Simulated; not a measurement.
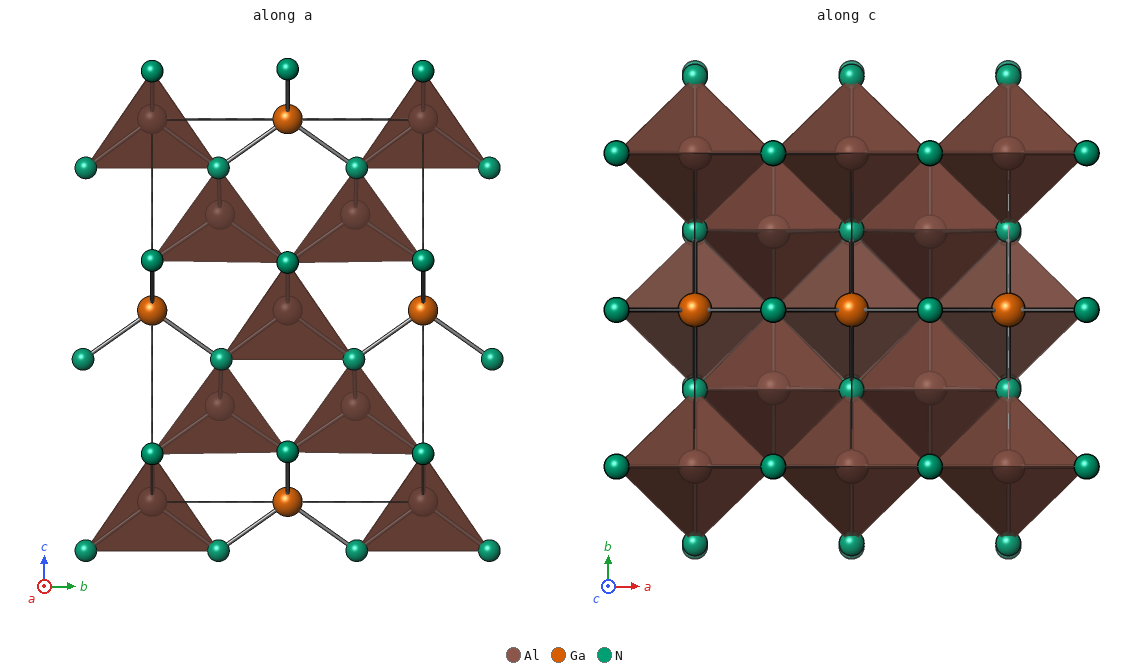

Polyhedral representation of a periodic structure, projected along the a axis and along the c axis. The drawing covers 2×1×1 cells, and the solid lines enclose one conventional unit cell. Some neighbours outside the box are added.

Al$_{3}$GaN$_{4}$, space group Amm2 (No. 38), a = 3.11 Å, b = 6.23 Å, c = 8.80 Å, α = 90.00°, β = 90.00°, γ = 90.00°.

The numbers come from difference of finished runs, DFT, HSE06, plane waves, PAW, using plane waves to 420 eV.

> What is the electronic character?

An insulator at this level, with a gap of 4.40 eV.

Starting structure: a structure type filled with these elements by a generator (whether the compound takes this form wasn't checked). Earlier steps of the study, as a rule a relaxation of our own, may have changed the cell and positions, so they can lie some per cent off the listed ones. The program was used for an electronic-structure calculation on it.
